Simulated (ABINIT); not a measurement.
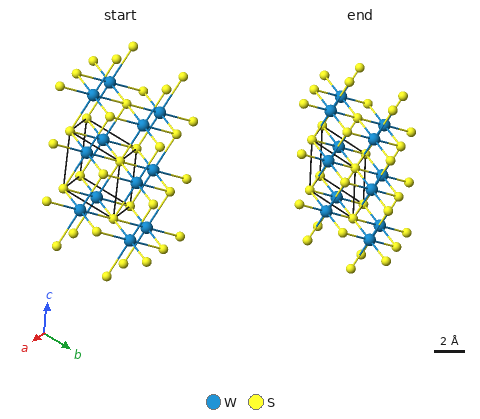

The structure of solid WS (a generated structure, set up in I4/mmm) before (left) and after (right) a relaxation, at one scale.

Style: ball-and-stick. Shown: the cell of the calculation, repeated 2 × 2 × 2 with one cell outlined, slightly off an axis.

The run lets cell and atoms move.

These are results of Kohn-Sham DFT of a periodic cell, PBEsol, PseudoDojo NC SR PBEsol v0.4 stringent (ABINIT 10.8.3), not measurements.

Input
```
# Pseudopotentials
pp_dirpath "./"
pseudos "W.upf, S.upf"

# Structure
acell 3.9274618165 3.9274618165 3.9274618165 Angstrom
rprim
    -0.5490735164     0.5490735164     0.6301083615
     0.5490735164    -0.5490735164     0.6301083615
     0.5490735164     0.5490735164    -0.6301083615
ntypat 2
znucl 74 16
natom 2
typat 1 2
chkprim 0
chksymtnons 0
tolsym 1.0e-6
xred
            1/2            1/2            0.0
            0.0            0.0            0.0

# Plane-wave basis
ecut 37.0
ecutsm 0.5

# k points
kptopt 1
ngkpt 7 7 7
nshiftk 1
shiftk 0.0 0.0 0.0

# Exchange and correlation
ixc -116133

# Bands and occupations
nband 14
occopt 3
tsmear 0.05 eV

# SCF cycle
nstep 80
tolvrs 1.0e-12

# Output
iomode 3
prteig 0
prtebands 0
prtwf 0
prtden 0

# Relaxation
ionmov 2
optcell 2
ntime 50
tolmxf 2.0e-5
dilatmx 1.08
```

Launched with:
```bash
abinit run.abi > log 2>&1
```

Describe what moved and what it gained.

Answer. Over 12 geometry steps the energy falls by 1147 meV per atom. All forces vanish by symmetry, so only the cell relaxes. The pressure goes from −27.24 to 0.00 GPa. No atom moves by more than 0.005 Å relative to the cell. The drawn cell changes as follows: a = b = c 3.927 → 3.469 Å (−11.7 %), α 113.4° → 120.0°, β 113.4° → 120.0°, γ 101.9° → 90.0°; the volume changes by −35.9 %. Some distances before and after: S–W 3.050 → 2.453 Å, S–W 2.475 → 2.453 Å. The space group (tolerance 0.01 Å) goes from I4/mmm (No. 139) to Fm-3m (No. 225). The run took 16 min on 1 thread of Arm Neoverse V2, with other jobs on the host, peak memory 0.12 GiB.
